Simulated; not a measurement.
# Neighbours in CsSnI₃, shell by shell

CsSnI₃, tetragonal, space group I4/mcm (No. 140), with a = 8.543 Å and c = 12.415 Å. The picture shows the structure after relaxing cell and atoms with PBEsol.

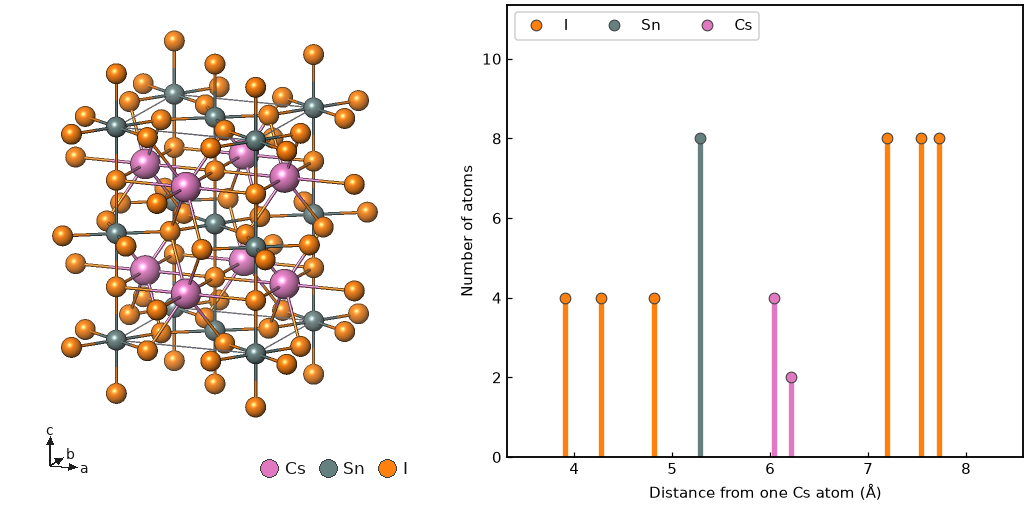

Counting outward from one Cs, the atoms come in shells: 4 I at 3.90 Å, 4 I at 4.27 Å, 4 I at 4.81 Å and 8 Sn at 5.28 Å. These are the distances at which a pair distribution function of the crystal peaks. The nearest other Cs atoms lie 6.04 Å away, 1.55 times as far as the first shell.

| distance (Å) | element | atoms |
| --- | --- | --- |
| 3.901 | I | 4 |
| 4.271 | I | 4 |
| 4.812 | I | 4 |
| 5.280 | Sn | 8 |
| 6.041 | Cs | 4 |
| 6.208 | Cs | 2 |
| 7.191 | I | 8 |
| 7.535 | I | 8 |
| 7.723 | I | 8 |

This arrangement was built for the calculation; it isn't taken from a measured crystal.

Measured cost: 29 s on 8 threads of Arm Neoverse V2, shared host (cell relaxation, PBEsol, CsSnI3, 10 atoms, k-mesh 6×6×6, cutoff 420 eV).
